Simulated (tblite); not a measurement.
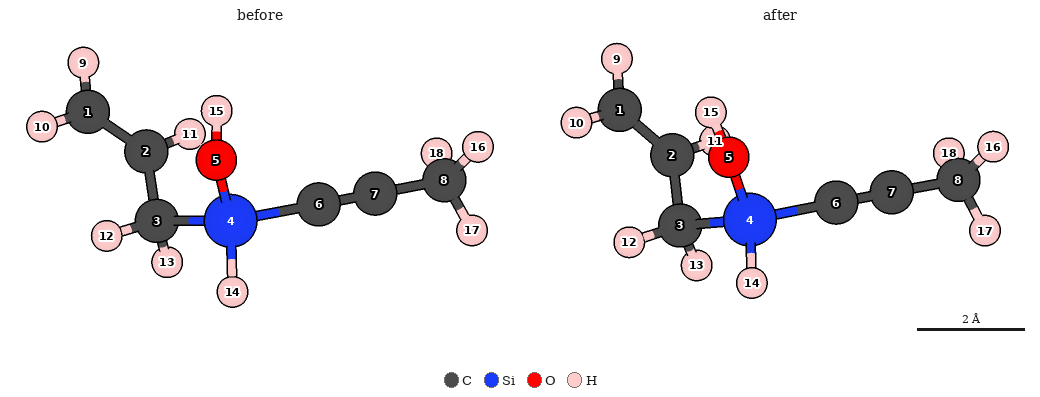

The structure of C₆H₁₀OSi before (left) and after (right) a relaxation, at one scale.

A ball-and-stick model, seen from a free direction.

The calculation used tblite, GFN2-xTB geometry optimisation, gas phase. 

**What changed between the two?**

The atom that moves furthest after the best rigid fit is H15 (0.50 Å). By element the largest moves are H 0.50 Å, C 0.27 Å, O 0.19 Å, Si 0.05 Å. Some distances before and after: Si4–O5 1.683 → 1.628 Å, C3–Si4 1.879 → 1.920 Å, C2–C3 1.518 → 1.485 Å, Si4–H14 1.490 → 1.458 Å. Bond angles that change, for instance: Si4–O5–H15 113.9° → 121.1°, C2–C3–Si4 115.5° → 110.1°, C3–Si4–H14 108.4° → 113.1°. Among other motions, groups turn about Si4–O5 by about 20°. Over 75 geometry steps the energy falls by 0.169 eV.

A run of the GFN2-xTB geometry optimisation behind this (18 atoms in its input) took 3.1 s on one thread of Intel Xeon at 2.5 GHz, with a peak memory of 0.18 GiB. The host was shared, so the time is rough.
